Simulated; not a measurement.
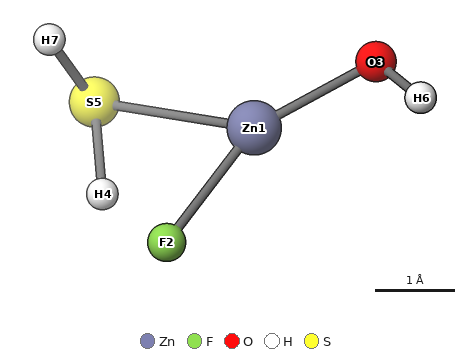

Fig. 1: The input geometry (ball-and-stick view, seen at a tilt; atoms are numbered from 1 in the order of the input). Sticks mark near contacts.

## Molecular dynamics of ZnH3SOF (part 1 of 5)

- system: ZnH3SOF
- method: RKS PBE0-D4/def2-SVP

It belongs to a series of runs on one base structure; here: dynamics from the highest image of the converged band. Figures and captions count atoms from 1; the log counts them from 0 in places.

Input
```yaml
crystal:
  periodic: [false, false, false]
  atoms:
    - { symbol: Zn, position_ang: [-0.062486, -0.576502, 0.013218] }
    - { symbol: F, position_ang: [0.79543, 0.273567, 1.480733] }
    - { symbol: O, position_ang: [-0.236557, -2.074816, -0.939877] }
    - { symbol: H, position_ang: [0.063595, 1.323727, 1.001765] }
    - { symbol: S, position_ang: [-0.90522, 1.727191, -0.06799] }
    - { symbol: H, position_ang: [0.274669, -2.805368, -0.576248] }
    - { symbol: H, position_ang: [0.070573, 2.132199, -0.9117] }
basis:
  gaussian: { orbitals: def2-SVP }
hamiltonian:
  xc: pbe0
  dispersion: d4
md:
  timestep: 0.5
  n_steps: 200
  ensemble: nve
  temperature: 100.0
  initial_velocities: maxwell_boltzmann
  seed: 11460
```

Hardware: 2 threads of Arm Neoverse V1, 24 GiB of memory available, shared host.

Run as:
```bash
dft run input.yaml --threads 2 --pin off --max-ram 3072MiB --backend cpu --events-out ev --progress --plain --runs-dir out
```

The program's output
```
Engine: dft, aarch64-unknown-linux-gnu
Functional definition: PBE0
  parameter a = 0.25
  parameter kappa = 0.804
  parameter beta = 0.06672455060314922
  exchange = (1 - a)*pbe_x(kappa = kappa, mu = beta*pi^2/3) + a*exact_x
  correlation = pbe_c(beta = beta)
939 factors; integrals over basis functions are off by at most 2.7e-4 eV
mean field evaluation 1: about -64032.1210 eV, gradient 6.6e1 eV
mean field evaluation 2: about -64004.6433 eV, gradient 1.3e2 eV
mean field evaluation 4: about -64039.3718 eV, gradient 1.0e1 eV
mean field evaluation 8: about -64039.6263 eV, gradient 3.5e-1 eV
mean field evaluation 16: about -64039.6265 eV, gradient 2.6e-5 eV
mean field -64039.62646537 eV, -2353.4128649846 hartree, gradient 2.6e-5 eV, S^2 0.000000; 0 other end points of the search recorded, 0 dependent functions left out
the calculation of the forces begins
reference -64039.62650034 eV, -2353.4128662696 hartree; 33, 33 occupied and 59, 59 virtual orbitals, 939 factors
md step     0: t =     0.00 fs  T =   100.0 K  F+E_penalty+E_count = -64039.72868543 eV  E_kin = 0.064630 eV  conserved = -64039.66405543 eV  (27 SCF iters)
these checks for a lower state are left out or cut short: starts, cluster_reference, orbital_swaps, neighbouring_geometries, increment
939 factors; integrals over basis functions are off by at most 2.7e-4 eV
mean field -64039.62492336 eV, -2353.4128083166 hartree, gradient 1.0e-5 eV, S^2 0.000000; 0 other end points of the search recorded, 0 dependent functions left out
the calculation of the forces begins
reference -64039.62495830 eV, -2353.4128096006 hartree; 33, 33 occupied and 59, 59 virtual orbitals, 939 factors
md step     1: t =     0.50 fs  T =    97.7 K  F+E_penalty+E_count = -64039.72718174 eV  E_kin = 0.063160 eV  conserved = -64039.66402136 eV  (33 SCF iters)
[... from here on the SCF iterations and repeated set-up lines of each step are left out, up to the last step ...]
md step     2: t =     1.00 fs  T =    91.6 K  F+E_penalty+E_count = -64039.72313335 eV  E_kin = 0.059181 eV  conserved = -64039.66395188 eV  (25 SCF iters)
md step     3: t =     1.50 fs  T =    83.1 K  F+E_penalty+E_count = -64039.71759883 eV  E_kin = 0.053731 eV  conserved = -64039.66386808 eV  (25 SCF iters)
md step     4: t =     2.00 fs  T =    74.4 K  F+E_penalty+E_count = -64039.71187877 eV  E_kin = 0.048088 eV  conserved = -64039.66379093 eV  (25 SCF iters)
md step     5: t =     2.50 fs  T =    67.2 K  F+E_penalty+E_count = -64039.70718455 eV  E_kin = 0.043448 eV  conserved = -64039.66373614 eV  (24 SCF iters)
md step     6: t =     3.00 fs  T =    62.9 K  F+E_penalty+E_count = -64039.70438513 eV  E_kin = 0.040673 eV  conserved = -64039.66371191 eV  (25 SCF iters)
md step     7: t =     3.50 fs  T =    62.1 K  F+E_penalty+E_count = -64039.70387058 eV  E_kin = 0.040151 eV  conserved = -64039.66371932 eV  (25 SCF iters)
md step     8: t =     4.00 fs  T =    64.6 K  F+E_penalty+E_count = -64039.70552888 eV  E_kin = 0.041774 eV  conserved = -64039.66375444 eV  (25 SCF iters)
md step     9: t =     4.50 fs  T =    69.6 K  F+E_penalty+E_count = -64039.70880617 eV  E_kin = 0.044996 eV  conserved = -64039.66381043 eV  (25 SCF iters)
md step    10: t =     5.00 fs  T =    75.7 K  F+E_penalty+E_count = -64039.71281875 eV  E_kin = 0.048940 eV  conserved = -64039.66387829 eV  (25 SCF iters)
md step    11: t =     5.50 fs  T =    81.3 K  F+E_penalty+E_count = -64039.71650189 eV  E_kin = 0.052555 eV  conserved = -64039.66394669 eV  (24 SCF iters)
md step    12: t =     6.00 fs  T =    84.8 K  F+E_penalty+E_count = -64039.71879501 eV  E_kin = 0.054793 eV  conserved = -64039.66400189 eV  (25 SCF iters)
md step    13: t =     6.50 fs  T =    84.8 K  F+E_penalty+E_count = -64039.71886223 eV  E_kin = 0.054833 eV  conserved = -64039.66402891 eV  (25 SCF iters)
md step    14: t =     7.00 fs  T =    80.9 K  F+E_penalty+E_count = -64039.71632378 eV  E_kin = 0.052308 eV  conserved = -64039.66401554 eV  (25 SCF iters)
md step    15: t =     7.50 fs  T =    73.5 K  F+E_penalty+E_count = -64039.71143631 eV  E_kin = 0.047478 eV  conserved = -64039.66395849 eV  (25 SCF iters)
md step    16: t =     8.00 fs  T =    63.8 K  F+E_penalty+E_count = -64039.70513290 eV  E_kin = 0.041265 eV  conserved = -64039.66386818 eV  (25 SCF iters)
md step    17: t =     8.50 fs  T =    54.3 K  F+E_penalty+E_count = -64039.69885014 eV  E_kin = 0.035081 eV  conserved = -64039.66376934 eV  (25 SCF iters)
md step    18: t =     9.00 fs  T =    47.1 K  F+E_penalty+E_count = -64039.69413993 eV  E_kin = 0.030446 eV  conserved = -64039.66369422 eV  (25 SCF iters)
md step    19: t =     9.50 fs  T =    44.1 K  F+E_penalty+E_count = -64039.69217298 eV  E_kin = 0.028503 eV  conserved = -64039.66366973 eV  (25 SCF iters)
md step    20: t =    10.00 fs  T =    45.8 K  F+E_penalty+E_count = -64039.69332573 eV  E_kin = 0.029620 eV  conserved = -64039.66370598 eV  (25 SCF iters)
md step    21: t =    10.50 fs  T =    51.4 K  F+E_penalty+E_count = -64039.69703098 eV  E_kin = 0.033241 eV  conserved = -64039.66379023 eV  (28 SCF iters)
md step    22: t =    11.00 fs  T =    58.9 K  F+E_penalty+E_count = -64039.70196814 eV  E_kin = 0.038075 eV  conserved = -64039.66389335 eV  (25 SCF iters)
md step    23: t =    11.50 fs  T =    65.8 K  F+E_penalty+E_count = -64039.70650874 eV  E_kin = 0.042527 eV  conserved = -64039.66398193 eV  (25 SCF iters)
md step    24: t =    12.00 fs  T =    69.9 K  F+E_penalty+E_count = -64039.70923344 eV  E_kin = 0.045203 eV  conserved = -64039.66403054 eV  (26 SCF iters)
md step    25: t =    12.50 fs  T =    70.1 K  F+E_penalty+E_count = -64039.70933258 eV  E_kin = 0.045303 eV  conserved = -64039.66402924 eV  (33 SCF iters)
md step    26: t =    13.00 fs  T =    66.2 K  F+E_penalty+E_count = -64039.70677682 eV  E_kin = 0.042794 eV  conserved = -64039.66398297 eV  (26 SCF iters)
md step    27: t =    13.50 fs  T =    59.3 K  F+E_penalty+E_count = -64039.70225043 eV  E_kin = 0.038343 eV  conserved = -64039.66390765 eV  (25 SCF iters)
md step    28: t =    14.00 fs  T =    51.2 K  F+E_penalty+E_count = -64039.69690909 eV  E_kin = 0.033085 eV  conserved = -64039.66382383 eV  (25 SCF iters)
md step    29: t =    14.50 fs  T =    43.8 K  F+E_penalty+E_count = -64039.69205869 eV  E_kin = 0.028308 eV  conserved = -64039.66375094 eV  (25 SCF iters)
md step    30: t =    15.00 fs  T =    38.9 K  F+E_penalty+E_count = -64039.68884475 eV  E_kin = 0.025141 eV  conserved = -64039.66370357 eV  (25 SCF iters)
md step    31: t =    15.50 fs  T =    37.6 K  F+E_penalty+E_count = -64039.68801627 eV  E_kin = 0.024327 eV  conserved = -64039.66368949 eV  (25 SCF iters)
md step    32: t =    16.00 fs  T =    40.4 K  F+E_penalty+E_count = -64039.68979720 eV  E_kin = 0.026088 eV  conserved = -64039.66370927 eV  (25 SCF iters)
md step    33: t =    16.50 fs  T =    46.6 K  F+E_penalty+E_count = -64039.69387264 eV  E_kin = 0.030115 eV  conserved = -64039.66375794 eV  (25 SCF iters)
md step    34: t =    17.00 fs  T =    55.2 K  F+E_penalty+E_count = -64039.69947357 eV  E_kin = 0.035648 eV  conserved = -64039.66382532 eV  (25 SCF iters)
md step    35: t =    17.50 fs  T =    64.4 K  F+E_penalty+E_count = -64039.70553910 eV  E_kin = 0.041640 eV  conserved = -64039.66389861 eV  (26 SCF iters)
md step    36: t =    18.00 fs  T =    72.7 K  F+E_penalty+E_count = -64039.71092521 eV  E_kin = 0.046962 eV  conserved = -64039.66396344 eV  (25 SCF iters)
md step    37: t =    18.50 fs  T =    78.3 K  F+E_penalty+E_count = -64039.71463573 eV  E_kin = 0.050630 eV  conserved = -64039.66400569 eV  (25 SCF iters)
md step    38: t =    19.00 fs  T =    80.5 K  F+E_penalty+E_count = -64039.71604833 eV  E_kin = 0.052035 eV  conserved = -64039.66401293 eV  (25 SCF iters)
md step    39: t =    19.50 fs  T =    79.1 K  F+E_penalty+E_count = -64039.71510258 eV  E_kin = 0.051124 eV  conserved = -64039.66397857 eV  (25 SCF iters)
md step    40: t =    20.00 fs  T =    75.0 K  F+E_penalty+E_count = -64039.71239312 eV  E_kin = 0.048487 eV  conserved = -64039.66390569 eV  (25 SCF iters)
md step    41: t =    20.50 fs  T =    70.1 K  F+E_penalty+E_count = -64039.70910463 eV  E_kin = 0.045294 eV  conserved = -64039.66381085 eV  (26 SCF iters)
md step    42: t =    21.00 fs  T =    66.6 K  F+E_penalty+E_count = -64039.70674530 eV  E_kin = 0.043023 eV  conserved = -64039.66372184 eV  (26 SCF iters)
md step    43: t =    21.50 fs  T =    66.6 K  F+E_penalty+E_count = -64039.70671651 eV  E_kin = 0.043048 eV  conserved = -64039.66366843 eV  (29 SCF iters)
md step    44: t =    22.00 fs  T =    71.5 K  F+E_penalty+E_count = -64039.70985548 eV  E_kin = 0.046185 eV  conserved = -64039.66367021 eV  (26 SCF iters)
md step    45: t =    22.50 fs  T =    81.1 K  F+E_penalty+E_count = -64039.71613814 eV  E_kin = 0.052411 eV  conserved = -64039.66372696 eV  (25 SCF iters)
md step    46: t =    23.00 fs  T =    94.2 K  F+E_penalty+E_count = -64039.72468084 eV  E_kin = 0.060862 eV  conserved = -64039.66381884 eV  (25 SCF iters)
md step    47: t =    23.50 fs  T =   108.5 K  F+E_penalty+E_count = -64039.73404172 eV  E_kin = 0.070126 eV  conserved = -64039.66391546 eV  (33 SCF iters)
md step    48: t =    24.00 fs  T =   121.8 K  F+E_penalty+E_count = -64039.74268839 eV  E_kin = 0.078700 eV  conserved = -64039.66398802 eV  (33 SCF iters)
md step    49: t =    24.50 fs  T =   132.2 K  F+E_penalty+E_count = -64039.74944551 eV  E_kin = 0.085427 eV  conserved = -64039.66401852 eV  (33 SCF iters)
md step    50: t =    25.00 fs  T =   138.9 K  F+E_penalty+E_count = -64039.75378183 eV  E_kin = 0.089777 eV  conserved = -64039.66400474 eV  (33 SCF iters)
md step    51: t =    25.50 fs  T =   142.2 K  F+E_penalty+E_count = -64039.75587661 eV  E_kin = 0.091922 eV  conserved = -64039.66395428 eV  (32 SCF iters)
md step    52: t =    26.00 fs  T =   143.3 K  F+E_penalty+E_count = -64039.75650284 eV  E_kin = 0.092620 eV  conserved = -64039.66388290 eV  (32 SCF iters)
md step    53: t =    26.50 fs  T =   143.9 K  F+E_penalty+E_count = -64039.75678207 eV  E_kin = 0.092972 eV  conserved = -64039.66381023 eV  (32 SCF iters)
md step    54: t =    27.00 fs  T =   145.6 K  F+E_penalty+E_count = -64039.75788194 eV  E_kin = 0.094128 eV  conserved = -64039.66375427 eV  (32 SCF iters)
md step    55: t =    27.50 fs  T =   150.1 K  F+E_penalty+E_count = -64039.76072682 eV  E_kin = 0.096998 eV  conserved = -64039.66372862 eV  (32 SCF iters)
md step    56: t =    28.00 fs  T =   157.9 K  F+E_penalty+E_count = -64039.76577798 eV  E_kin = 0.102038 eV  conserved = -64039.66373957 eV  (32 SCF iters)
md step    57: t =    28.50 fs  T =   168.9 K  F+E_penalty+E_count = -64039.77293055 eV  E_kin = 0.109146 eV  conserved = -64039.66378485 eV  (32 SCF iters)
md step    58: t =    29.00 fs  T =   182.1 K  F+E_penalty+E_count = -64039.78154826 eV  E_kin = 0.117694 eV  conserved = -64039.66385398 eV  (32 SCF iters)
md step    59: t =    29.50 fs  T =   196.0 K  F+E_penalty+E_count = -64039.79062635 eV  E_kin = 0.126695 eV  conserved = -64039.66393089 eV  (32 SCF iters)
md step    60: t =    30.00 fs  T =   209.0 K  F+E_penalty+E_count = -64039.79904342 eV  E_kin = 0.135046 eV  conserved = -64039.66399722 eV  (32 SCF iters)
md step    61: t =    30.50 fs  T =   219.4 K  F+E_penalty+E_count = -64039.80584835 eV  E_kin = 0.141812 eV  conserved = -64039.66403604 eV  (32 SCF iters)
md step    62: t =    31.00 fs  T =   226.7 K  F+E_penalty+E_count = -64039.81052208 eV  E_kin = 0.146486 eV  conserved = -64039.66403569 eV  (29 SCF iters)
md step    63: t =    31.50 fs  T =   230.8 K  F+E_penalty+E_count = -64039.81315283 eV  E_kin = 0.149159 eV  conserved = -64039.66399357 eV  (32 SCF iters)
md step    64: t =    32.00 fs  T =   232.9 K  F+E_penalty+E_count = -64039.81446804 eV  E_kin = 0.150549 eV  conserved = -64039.66391887 eV  (31 SCF iters)
md step    65: t =    32.50 fs  T =   235.0 K  F+E_penalty+E_count = -64039.81568469 eV  E_kin = 0.151853 eV  conserved = -64039.66383182 eV  (32 SCF iters)
md step    66: t =    33.00 fs  T =   238.9 K  F+E_penalty+E_count = -64039.81818793 eV  E_kin = 0.154428 eV  conserved = -64039.66375992 eV  (25 SCF iters)
md step    67: t =    33.50 fs  T =   246.6 K  F+E_penalty+E_count = -64039.82310793 eV  E_kin = 0.159379 eV  conserved = -64039.66372875 eV  (25 SCF iters)
md step    68: t =    34.00 fs  T =   258.7 K  F+E_penalty+E_count = -64039.83092883 eV  E_kin = 0.167177 eV  conserved = -64039.66375231 eV  (24 SCF iters)
md step    69: t =    34.50 fs  T =   274.6 K  F+E_penalty+E_count = -64039.84127773 eV  E_kin = 0.177451 eV  conserved = -64039.66382661 eV  (24 SCF iters)
md step    70: t =    35.00 fs  T =   292.5 K  F+E_penalty+E_count = -64039.85298938 eV  E_kin = 0.189060 eV  conserved = -64039.66392987 eV  (24 SCF iters)
md step    71: t =    35.50 fs  T =   310.1 K  F+E_penalty+E_count = -64039.86443712 eV  E_kin = 0.200406 eV  conserved = -64039.66403140 eV  (32 SCF iters)
md step    72: t =    36.00 fs  T =   324.8 K  F+E_penalty+E_count = -64039.87400753 eV  E_kin = 0.209905 eV  conserved = -64039.66410218 eV  (32 SCF iters)
md step    73: t =    36.50 fs  T =   334.9 K  F+E_penalty+E_count = -64039.88055237 eV  E_kin = 0.216429 eV  conserved = -64039.66412346 eV  (32 SCF iters)
md step    74: t =    37.00 fs  T =   339.8 K  F+E_penalty+E_count = -64039.88368336 eV  E_kin = 0.219591 eV  conserved = -64039.66409199 eV  (32 SCF iters)
md step    75: t =    37.50 fs  T =   340.1 K  F+E_penalty+E_count = -64039.88384593 eV  E_kin = 0.219830 eV  conserved = -64039.66401569 eV  (31 SCF iters)
md step    76: t =    38.00 fs  T =   337.7 K  F+E_penalty+E_count = -64039.88219780 eV  E_kin = 0.218286 eV  conserved = -64039.66391223 eV  (25 SCF iters)
md step    77: t =    38.50 fs  T =   335.0 K  F+E_penalty+E_count = -64039.88033953 eV  E_kin = 0.216536 eV  conserved = -64039.66380358 eV  (25 SCF iters)
md step    78: t =    39.00 fs  T =   334.6 K  F+E_penalty+E_count = -64039.87996761 eV  E_kin = 0.216255 eV  conserved = -64039.66371246 eV  (25 SCF iters)
md step    79: t =    39.50 fs  T =   338.6 K  F+E_penalty+E_count = -64039.88251122 eV  E_kin = 0.218852 eV  conserved = -64039.66365925 eV  (25 SCF iters)
md step    80: t =    40.00 fs  T =   348.4 K  F+E_penalty+E_count = -64039.88880872 eV  E_kin = 0.225150 eV  conserved = -64039.66365833 eV  (25 SCF iters)
md step    81: t =    40.50 fs  T =   363.9 K  F+E_penalty+E_count = -64039.89888009 eV  E_kin = 0.235165 eV  conserved = -64039.66371534 eV  (25 SCF iters)
md step    82: t =    41.00 fs  T =   383.8 K  F+E_penalty+E_count = -64039.91184532 eV  E_kin = 0.248021 eV  conserved = -64039.66382400 eV  (32 SCF iters)
md step    83: t =    41.50 fs  T =   405.5 K  F+E_penalty+E_count = -64039.92603557 eV  E_kin = 0.262071 eV  conserved = -64039.66396412 eV  (29 SCF iters)
md step    84: t =    42.00 fs  T =   425.8 K  F+E_penalty+E_count = -64039.93932410 eV  E_kin = 0.275222 eV  conserved = -64039.66410249 eV  (32 SCF iters)
md step    85: t =    42.50 fs  T =   441.7 K  F+E_penalty+E_count = -64039.94965818 eV  E_kin = 0.285461 eV  conserved = -64039.66419684 eV  (31 SCF iters)
md step    86: t =    43.00 fs  T =   451.0 K  F+E_penalty+E_count = -64039.95569977 eV  E_kin = 0.291489 eV  conserved = -64039.66421116 eV  (32 SCF iters)
md step    87: t =    43.50 fs  T =   453.7 K  F+E_penalty+E_count = -64039.95736342 eV  E_kin = 0.293231 eV  conserved = -64039.66413227 eV  (32 SCF iters)
md step    88: t =    44.00 fs  T =   451.8 K  F+E_penalty+E_count = -64039.95598813 eV  E_kin = 0.292004 eV  conserved = -64039.66398429 eV  (32 SCF iters)
md step    89: t =    44.50 fs  T =   448.9 K  F+E_penalty+E_count = -64039.95394579 eV  E_kin = 0.290122 eV  conserved = -64039.66382370 eV  (32 SCF iters)
md step    90: t =    45.00 fs  T =   448.8 K  F+E_penalty+E_count = -64039.95376368 eV  E_kin = 0.290048 eV  conserved = -64039.66371519 eV  (25 SCF iters)
md step    91: t =    45.50 fs  T =   454.0 K  F+E_penalty+E_count = -64039.95714694 eV  E_kin = 0.293450 eV  conserved = -64039.66369669 eV  (24 SCF iters)
md step    92: t =    46.00 fs  T =   465.2 K  F+E_penalty+E_count = -64039.96439825 eV  E_kin = 0.300634 eV  conserved = -64039.66376403 eV  (24 SCF iters)
md step    93: t =    46.50 fs  T =   480.6 K  F+E_penalty+E_count = -64039.97447242 eV  E_kin = 0.310592 eV  conserved = -64039.66388082 eV  (24 SCF iters)
md step    94: t =    47.00 fs  T =   497.5 K  F+E_penalty+E_count = -64039.98552099 eV  E_kin = 0.321518 eV  conserved = -64039.66400296 eV  (32 SCF iters, 3 dispersion substeps)
md step    95: t =    47.50 fs  T =   512.9 K  F+E_penalty+E_count = -64039.99557638 eV  E_kin = 0.331480 eV  conserved = -64039.66409623 eV  (32 SCF iters, 3 dispersion substeps)
md step    96: t =    48.00 fs  T =   524.5 K  F+E_penalty+E_count = -64040.00310079 eV  E_kin = 0.338959 eV  conserved = -64039.66414204 eV  (32 SCF iters, 3 dispersion substeps)
md step    97: t =    48.50 fs  T =   531.0 K  F+E_penalty+E_count = -64040.00729662 eV  E_kin = 0.343161 eV  conserved = -64039.66413581 eV  (32 SCF iters, 3 dispersion substeps)
md step    98: t =    49.00 fs  T =   532.4 K  F+E_penalty+E_count = -64040.00819031 eV  E_kin = 0.344106 eV  conserved = -64039.66408422 eV  (32 SCF iters, 3 dispersion substeps)
md step    99: t =    49.50 fs  T =   530.0 K  F+E_penalty+E_count = -64040.00653539 eV  E_kin = 0.342534 eV  conserved = -64039.66400161 eV  (32 SCF iters, 3 dispersion substeps)
md step   100: t =    50.00 fs  T =   525.6 K  F+E_penalty+E_count = -64040.00358925 eV  E_kin = 0.339683 eV  conserved = -64039.66390665 eV  (25 SCF iters, 3 dispersion substeps)
md step   101: t =    50.50 fs  T =   521.4 K  F+E_penalty+E_count = -64040.00081779 eV  E_kin = 0.336999 eV  conserved = -64039.66381895 eV  (25 SCF iters, 3 dispersion substeps)
md step   102: t =    51.00 fs  T =   519.6 K  F+E_penalty+E_count = -64039.99957923 eV  E_kin = 0.335822 eV  conserved = -64039.66375759 eV  (25 SCF iters, 3 dispersion substeps)
md step   103: t =    51.50 fs  T =   521.6 K  F+E_penalty+E_count = -64040.00082432 eV  E_kin = 0.337086 eV  conserved = -64039.66373818 eV  (28 SCF iters, 3 dispersion substeps)
md step   104: t =    52.00 fs  T =   527.7 K  F+E_penalty+E_count = -64040.00485281 eV  E_kin = 0.341083 eV  conserved = -64039.66377019 eV  (32 SCF iters, 3 dispersion substeps)
md step   105: t =    52.50 fs  T =   537.4 K  F+E_penalty+E_count = -64040.01117588 eV  E_kin = 0.347324 eV  conserved = -64039.66385209 eV  (32 SCF iters, 3 dispersion substeps)
md step   106: t =    53.00 fs  T =   548.7 K  F+E_penalty+E_count = -64040.01855954 eV  E_kin = 0.354594 eV  conserved = -64039.66396541 eV  (32 SCF iters, 3 dispersion substeps)
md step   107: t =    53.50 fs  T =   559.0 K  F+E_penalty+E_count = -64040.02532784 eV  E_kin = 0.361254 eV  conserved = -64039.66407358 eV  (32 SCF iters, 3 dispersion substeps)
md step   108: t =    54.00 fs  T =   566.0 K  F+E_penalty+E_count = -64040.02993340 eV  E_kin = 0.365803 eV  conserved = -64039.66413089 eV  (32 SCF iters, 3 dispersion substeps)
md step   109: t =    54.50 fs  T =   568.7 K  F+E_penalty+E_count = -64040.03164144 eV  E_kin = 0.367536 eV  conserved = -64039.66410568 eV  (32 SCF iters, 3 dispersion substeps)
md step   110: t =    55.00 fs  T =   567.8 K  F+E_penalty+E_count = -64040.03097508 eV  E_kin = 0.366968 eV  conserved = -64039.66400739 eV  (32 SCF iters, 3 dispersion substeps)
md step   111: t =    55.50 fs  T =   565.7 K  F+E_penalty+E_count = -64040.02953283 eV  E_kin = 0.365639 eV  conserved = -64039.66389351 eV  (32 SCF iters, 3 dispersion substeps)
md step   112: t =    56.00 fs  T =   565.2 K  F+E_penalty+E_count = -64040.02910743 eV  E_kin = 0.365270 eV  conserved = -64039.66383705 eV  (32 SCF iters, 3 dispersion substeps)
md step   113: t =    56.50 fs  T =   567.4 K  F+E_penalty+E_count = -64040.03060587 eV  E_kin = 0.366735 eV  conserved = -64039.66387056 eV  (25 SCF iters, 3 dispersion substeps)
```

Cost: the PBE0-D4/def2-SVP dynamics run behind this (7 atoms in its input) took 7.7 min on 2 threads of Arm Neoverse V1. The machine was shared, so the time is rough. The program was a development build.
